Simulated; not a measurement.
# SiSbH$_{5}$O$_{2}$: nudged elastic band (part 1 of 2)

SiSbH$_{5}$O$_{2}$, computed with RKS PBE0-D4/def2-SVP.

The run did not end well. It belongs to a series of runs on one base structure; here: band between the two ends.

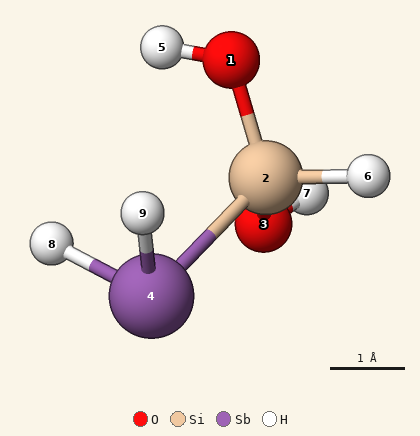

Figure 1. The starting structure (ball-and-stick view, seen at a tilt; atoms are numbered from 1 in the order of the input). Sticks mark near contacts. Bond lengths as drawn: H–O 0.96 Å, H–Sb 1.72 Å, H–Si 1.49 Å, O–Si 1.66 to 1.67 Å and Sb–Si 2.57 Å.

**The input**
```yaml
crystal:
  periodic: [false, false, false]
  atoms:
    - { symbol: O, position_ang: [-0.202264, 1.329855, -0.961698] }
    - { symbol: Si, position_ang: [0.519909, 0.405207, 0.21752] }
    - { symbol: O, position_ang: [1.78638, -0.504322, -0.369785] }
    - { symbol: Sb, position_ang: [-1.016431, -1.381968, 1.253412] }
    - { symbol: H, position_ang: [-0.734125, 0.853702, -1.607012] }
    - { symbol: H, position_ang: [0.994024, 1.408783, 1.213104] }
    - { symbol: H, position_ang: [2.527669, -0.013988, -0.741057] }
    - { symbol: H, position_ang: [-1.469186, -1.881417, -0.327518] }
    - { symbol: H, position_ang: [-2.317576, -0.262152, 1.305834] }
basis:
  gaussian: { orbitals: def2-SVP }
hamiltonian:
  xc: pbe0
  dispersion: d4
neb:
  order_check: false
  images: 5
  f_tol: 0.03
  max_iterations: 60
  initial_path: idpp
  final_atoms:
    - { symbol: O, position_ang: [-0.33102163, 1.2080652, -1.40722165] }
    - { symbol: Si, position_ang: [0.21282257, 0.64869155, 0.06492045] }
    - { symbol: O, position_ang: [1.65584888, -0.16936341, -0.05487651] }
    - { symbol: Sb, position_ang: [-1.75663854, -0.79541432, 0.88118534] }
    - { symbol: H, position_ang: [0.23677359, 1.84158136, -1.85890935] }
    - { symbol: H, position_ang: [0.52455526, 1.77718337, 0.98733998] }
    - { symbol: H, position_ang: [1.61498144, -1.04133466, -0.46009062] }
    - { symbol: H, position_ang: [-1.31249402, -2.00909377, -0.25218274] }
    - { symbol: H, position_ang: [-0.75642757, -1.50661532, 2.08263511] }
```

Hardware: 2 threads of AMD EPYC (Zen 3), 24 GiB of memory available, shared host.

Launched with:
```bash
dft run input.yaml --threads 2 --pin off --max-ram 3072MiB --backend cpu --events-out ev --progress --plain --runs-dir out
```

**What the program printed**
```
Engine: dft, x86_64-unknown-linux-gnu
Functional definition: PBE0
  parameter a = 0.25
  parameter kappa = 0.804
  parameter beta = 0.06672455060314922
  exchange = (1 - a)*pbe_x(kappa = kappa, mu = beta*pi^2/3) + a*exact_x
  correlation = pbe_c(beta = beta)
1089 factors; integrals over basis functions are off by at most 3.1e-4 eV
mean field evaluation 1: about -18572.9649 eV, gradient 6.2e1 eV
mean field evaluation 2: about -18562.9764 eV, gradient 9.5e1 eV
mean field evaluation 4: about -18579.4800 eV, gradient 3.0e0 eV
mean field evaluation 8: about -18579.4949 eV, gradient 3.0e-2 eV
mean field -18579.49492437 eV, -682.7838448366 hartree, gradient 2.0e-5 eV, S^2 0.000000; 0 other end points of the search recorded, 0 dependent functions left out
the calculation of the forces begins
reference -18579.49495106 eV, -682.7838458176 hartree; 29, 29 occupied and 68, 68 virtual orbitals, 1089 factors
1090 factors; integrals over basis functions are off by at most 5.7e-4 eV
mean field evaluation 16: about -18572.9666 eV, gradient 6.2e1 eV
mean field -18579.49489661 eV, -682.7838438163 hartree, gradient 2.0e-5 eV, S^2 0.000000; 0 other end points of the search recorded, 0 dependent functions left out
[... from here on the field's lines of each further geometry are left out, up to the last ...]
NEB iter   1: max|band force component| = 1.666e0 eV/Å  barrier→ = 4.6631 eV  barrier← = 4.6630 eV  Δτ_max = 0.2000 Å  (192 SCF iters)
NEB iter   2: max|band force component| = 1.413e0 eV/Å  barrier→ = 4.4210 eV  barrier← = 4.4210 eV  Δτ_max = 0.1986 Å  (148 SCF iters)
NEB iter   3: max|band force component| = 1.438e0 eV/Å  barrier→ = 3.8401 eV  barrier← = 3.8401 eV  Δτ_max = 0.0984 Å  (141 SCF iters)
NEB iter   4: max|band force component| = 1.461e0 eV/Å  barrier→ = 3.2816 eV  barrier← = 3.2815 eV  Δτ_max = 0.0999 Å  (132 SCF iters)
NEB iter   5: max|band force component| = 1.052e0 eV/Å  barrier→ = 2.6359 eV  barrier← = 2.6359 eV  Δτ_max = 0.1000 Å  (132 SCF iters)
NEB iter   6: max|band force component| = 1.108e0 eV/Å  barrier→ = 2.1786 eV  barrier← = 2.1786 eV  Δτ_max = 0.1015 Å  (132 SCF iters)
NEB iter   7: max|band force component| = 1.170e0 eV/Å  barrier→ = 1.7586 eV  barrier← = 1.7586 eV  Δτ_max = 0.1016 Å  (132 SCF iters)
NEB iter   8: max|band force component| = 1.062e0 eV/Å  barrier→ = 1.5817 eV  barrier← = 1.5817 eV  Δτ_max = 0.2000 Å  (133 SCF iters)
NEB iter   9: max|band force component| = 9.467e-1 eV/Å  barrier→ = 1.4610 eV  barrier← = 1.4610 eV  Δτ_max = 0.2000 Å  (139 SCF iters)
NEB iter  10: max|band force component| = 7.169e-1 eV/Å  barrier→ = 1.4440 eV  barrier← = 1.4440 eV  Δτ_max = 0.1991 Å  (134 SCF iters)
NEB iter  11: max|band force component| = 5.414e-1 eV/Å  barrier→ = 1.2123 eV  barrier← = 1.2122 eV  Δτ_max = 0.1961 Å  (132 SCF iters)
NEB iter  12: max|band force component| = 7.984e-1 eV/Å  barrier→ = 0.9306 eV  barrier← = 0.9305 eV  Δτ_max = 0.1003 Å  (139 SCF iters)
NEB iter  13: max|band force component| = 1.781e0 eV/Å  barrier→ = 0.8074 eV  barrier← = 0.8074 eV  CI = image 4  Δτ_max = 0.1036 Å  (132 SCF iters)
NEB iter  14: max|band force component| = 1.415e0 eV/Å  barrier→ = 1.1219 eV  barrier← = 1.1219 eV  CI = image 4  Δτ_max = 0.1977 Å  (137 SCF iters)
NEB iter  15: max|band force component| = 8.601e-1 eV/Å  barrier→ = 1.4802 eV  barrier← = 1.4802 eV  CI = image 4  Δτ_max = 0.1982 Å  (133 SCF iters)
NEB iter  16: max|band force component| = 4.388e-1 eV/Å  barrier→ = 1.5405 eV  barrier← = 1.5405 eV  CI = image 4  Δτ_max = 0.1592 Å  (133 SCF iters)
NEB iter  17: max|band force component| = 2.481e-1 eV/Å  barrier→ = 1.5184 eV  barrier← = 1.5184 eV  CI = image 4  Δτ_max = 0.1989 Å  (124 SCF iters)
NEB iter  18: max|band force component| = 4.218e-1 eV/Å  barrier→ = 1.4803 eV  barrier← = 1.4802 eV  CI = image 4  Δτ_max = 0.1000 Å  (131 SCF iters)
NEB iter  19: max|band force component| = 2.998e-1 eV/Å  barrier→ = 1.4703 eV  barrier← = 1.4702 eV  CI = image 4  Δτ_max = 0.0972 Å  (130 SCF iters)
NEB iter  20: max|band force component| = 2.076e-1 eV/Å  barrier→ = 1.4622 eV  barrier← = 1.4622 eV  CI = image 4  Δτ_max = 0.1013 Å  (130 SCF iters)
NEB iter  21: max|band force component| = 1.285e-1 eV/Å  barrier→ = 1.4540 eV  barrier← = 1.4540 eV  CI = image 4  Δτ_max = 0.0997 Å  (131 SCF iters)
NEB iter  22: max|band force component| = 1.253e-1 eV/Å  barrier→ = 1.4469 eV  barrier← = 1.4469 eV  CI = image 4  Δτ_max = 0.0812 Å  (133 SCF iters)
NEB iter  23: max|band force component| = 8.857e-2 eV/Å  barrier→ = 1.4428 eV  barrier← = 1.4428 eV  CI = image 4  Δτ_max = 0.0764 Å  (125 SCF iters)
NEB iter  24: max|band force component| = 9.388e-2 eV/Å  barrier→ = 1.4397 eV  barrier← = 1.4396 eV  CI = image 4  Δτ_max = 0.0769 Å  (130 SCF iters)
NEB iter  25: max|band force component| = 8.235e-2 eV/Å  barrier→ = 1.4363 eV  barrier← = 1.4362 eV  CI = image 4  Δτ_max = 0.0588 Å  (126 SCF iters)
NEB iter  26: max|band force component| = 9.515e-2 eV/Å  barrier→ = 1.4333 eV  barrier← = 1.4332 eV  CI = image 4  Δτ_max = 0.0295 Å  (127 SCF iters)
NEB iter  27: max|band force component| = 9.452e-2 eV/Å  barrier→ = 1.4312 eV  barrier← = 1.4311 eV  CI = image 4  Δτ_max = 0.0295 Å  (122 SCF iters)
NEB iter  28: max|band force component| = 7.949e-2 eV/Å  barrier→ = 1.4292 eV  barrier← = 1.4291 eV  CI = image 4  Δτ_max = 0.0295 Å  (124 SCF iters)
NEB iter  29: max|band force component| = 8.507e-2 eV/Å  barrier→ = 1.4272 eV  barrier← = 1.4272 eV  CI = image 4  Δτ_max = 0.0294 Å  (122 SCF iters)
NEB iter  30: max|band force component| = 9.806e-2 eV/Å  barrier→ = 1.4255 eV  barrier← = 1.4254 eV  CI = image 4  Δτ_max = 0.0147 Å  (117 SCF iters)
NEB iter  31: max|band force component| = 9.682e-2 eV/Å  barrier→ = 1.4247 eV  barrier← = 1.4247 eV  CI = image 4  Δτ_max = 0.0147 Å  (117 SCF iters)
NEB iter  32: max|band force component| = 8.690e-2 eV/Å  barrier→ = 1.4240 eV  barrier← = 1.4239 eV  CI = image 4  Δτ_max = 0.0147 Å  (123 SCF iters)
NEB iter  33: max|band force component| = 7.284e-2 eV/Å  barrier→ = 1.4233 eV  barrier← = 1.4233 eV  CI = image 4  Δτ_max = 0.0147 Å  (123 SCF iters)
NEB iter  34: max|band force component| = 5.667e-2 eV/Å  barrier→ = 1.4227 eV  barrier← = 1.4226 eV  CI = image 4  Δτ_max = 0.0147 Å  (123 SCF iters)
NEB iter  35: max|band force component| = 4.665e-2 eV/Å  barrier→ = 1.4220 eV  barrier← = 1.4220 eV  CI = image 4  Δτ_max = 0.0147 Å  (122 SCF iters)
NEB iter  36: max|band force component| = 5.191e-2 eV/Å  barrier→ = 1.4214 eV  barrier← = 1.4214 eV  CI = image 4  Δτ_max = 0.0147 Å  (123 SCF iters)
NEB iter  37: max|band force component| = 6.244e-2 eV/Å  barrier→ = 1.4208 eV  barrier← = 1.4208 eV  CI = image 4  Δτ_max = 0.0147 Å  (124 SCF iters)
NEB iter  38: max|band force component| = 6.567e-2 eV/Å  barrier→ = 1.4203 eV  barrier← = 1.4202 eV  CI = image 4  Δτ_max = 0.0147 Å  (125 SCF iters)
NEB iter  39: max|band force component| = 7.303e-2 eV/Å  barrier→ = 1.4198 eV  barrier← = 1.4197 eV  CI = image 4  Δτ_max = 0.0147 Å  (123 SCF iters)
NEB iter  40: max|band force component| = 7.020e-2 eV/Å  barrier→ = 1.4193 eV  barrier← = 1.4192 eV  CI = image 4  Δτ_max = 0.0147 Å  (124 SCF iters)
NEB iter  41: max|band force component| = 7.071e-2 eV/Å  barrier→ = 1.4188 eV  barrier← = 1.4187 eV  CI = image 4  Δτ_max = 0.0147 Å  (124 SCF iters)
NEB iter  42: max|band force component| = 6.428e-2 eV/Å  barrier→ = 1.4183 eV  barrier← = 1.4182 eV  CI = image 4  Δτ_max = 0.0147 Å  (123 SCF iters)
NEB iter  43: max|band force component| = 5.878e-2 eV/Å  barrier→ = 1.4178 eV  barrier← = 1.4178 eV  CI = image 4  Δτ_max = 0.0147 Å  (123 SCF iters)
NEB iter  44: max|band force component| = 4.988e-2 eV/Å  barrier→ = 1.4174 eV  barrier← = 1.4173 eV  CI = image 4  Δτ_max = 0.0147 Å  (125 SCF iters)
NEB iter  45: max|band force component| = 3.856e-2 eV/Å  barrier→ = 1.4169 eV  barrier← = 1.4169 eV  CI = image 4  Δτ_max = 0.0147 Å  (123 SCF iters)
NEB iter  46: max|band force component| = 3.582e-2 eV/Å  barrier→ = 1.4164 eV  barrier← = 1.4164 eV  CI = image 4  Δτ_max = 0.0147 Å  (124 SCF iters)
NEB iter  47: max|band force component| = 3.550e-2 eV/Å  barrier→ = 1.4160 eV  barrier← = 1.4159 eV  CI = image 4  Δτ_max = 0.0147 Å  (125 SCF iters)
NEB iter  48: max|band force component| = 3.916e-2 eV/Å  barrier→ = 1.4155 eV  barrier← = 1.4155 eV  CI = image 4  Δτ_max = 0.0147 Å  (125 SCF iters)
NEB iter  49: max|band force component| = 4.861e-2 eV/Å  barrier→ = 1.4151 eV  barrier← = 1.4150 eV  CI = image 4  Δτ_max = 0.0074 Å  (126 SCF iters)
NEB iter  50: max|band force component| = 4.583e-2 eV/Å  barrier→ = 1.4148 eV  barrier← = 1.4148 eV  CI = image 4  Δτ_max = 0.0074 Å  (117 SCF iters)
NEB iter  51: max|band force component| = 4.656e-2 eV/Å  barrier→ = 1.4146 eV  barrier← = 1.4146 eV  CI = image 4  Δτ_max = 0.0073 Å  (116 SCF iters)
NEB iter  52: max|band force component| = 4.605e-2 eV/Å  barrier→ = 1.4144 eV  barrier← = 1.4143 eV  CI = image 4  Δτ_max = 0.0147 Å  (111 SCF iters)
NEB iter  53: max|band force component| = 4.243e-2 eV/Å  barrier→ = 1.4140 eV  barrier← = 1.4139 eV  CI = image 4  Δτ_max = 0.0295 Å  (126 SCF iters)
NEB iter  54: max|band force component| = 5.482e-2 eV/Å  barrier→ = 1.4131 eV  barrier← = 1.4131 eV  CI = image 4  Δτ_max = 0.0147 Å  (126 SCF iters)
NEB iter  55: max|band force component| = 5.481e-2 eV/Å  barrier→ = 1.4127 eV  barrier← = 1.4127 eV  CI = image 4  Δτ_max = 0.0147 Å  (124 SCF iters)
NEB iter  56: max|band force component| = 5.919e-2 eV/Å  barrier→ = 1.4123 eV  barrier← = 1.4123 eV  CI = image 4  Δτ_max = 0.0147 Å  (123 SCF iters)
NEB iter  57: max|band force component| = 5.861e-2 eV/Å  barrier→ = 1.4119 eV  barrier← = 1.4119 eV  CI = image 4  Δτ_max = 0.0147 Å  (123 SCF iters)
NEB iter  58: max|band force component| = 5.574e-2 eV/Å  barrier→ = 1.4115 eV  barrier← = 1.4115 eV  CI = image 4  Δτ_max = 0.0147 Å  (127 SCF iters)
NEB iter  59: max|band force component| = 5.324e-2 eV/Å  barrier→ = 1.4111 eV  barrier← = 1.4111 eV  CI = image 4  Δτ_max = 0.0147 Å  (126 SCF iters)
the calculation of the forces begins
reference -18578.08917489 eV, -682.7321844962 hartree; 29, 29 occupied and 68, 68 virtual orbitals, 1089 factors
these checks for a lower state are left out or cut short: starts, cluster_reference, orbital_swaps, neighbouring_geometries, increment
1090 factors; integrals over basis functions are off by at most 4.0e-4 eV
mean field -18579.42120768 eV, -682.7811357983 hartree, gradient 7.0e-5 eV, S^2 0.000000; 0 other end points of the search recorded, 0 dependent functions left out
the calculation of the forces begins
reference -18579.42123416 eV, -682.7811367712 hartree; 29, 29 occupied and 68, 68 virtual orbitals, 1090 factors
NEB iter  60: max|band force component| = 4.996e-2 eV/Å  barrier→ = 1.4108 eV  barrier← = 1.4107 eV  CI = image 4  Δτ_max = 0.0294 Å  (126 SCF iters)
```

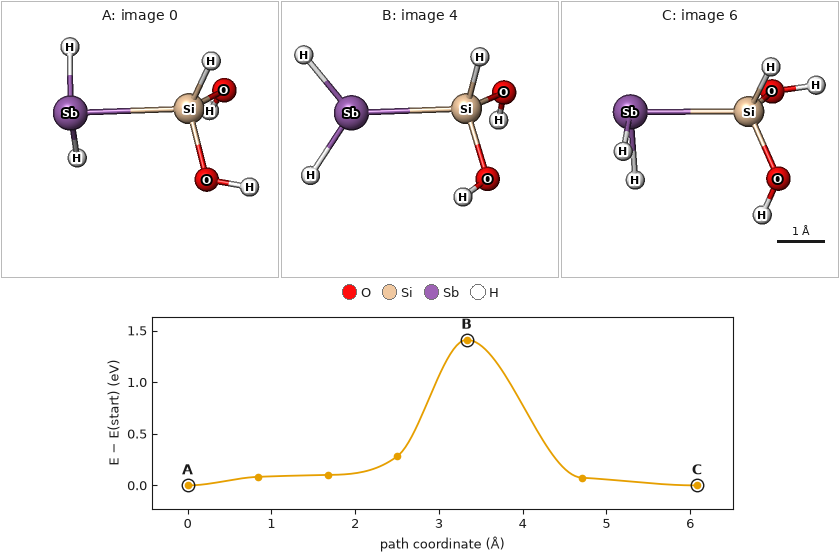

Figure 2. Images of the last band (counted from 0; ball-and-stick, seen at a tilt) above the energy along the path; the line is a cubic interpolation that uses the forces. The highest image is number 4, 1.411 eV above the start and 1.411 eV above the end (the climbing image); start and end have the same energy. The path is 6.08 Å long. The band had not converged after 60 iterations.

Cost: the PBE0-D4/def2-SVP path search behind this (9 atoms in its input) lasted 9.8 min of wall time on 2 threads of AMD EPYC 7B13 (Zen 3). The machine was shared, so the time is rough. The program was a development build.
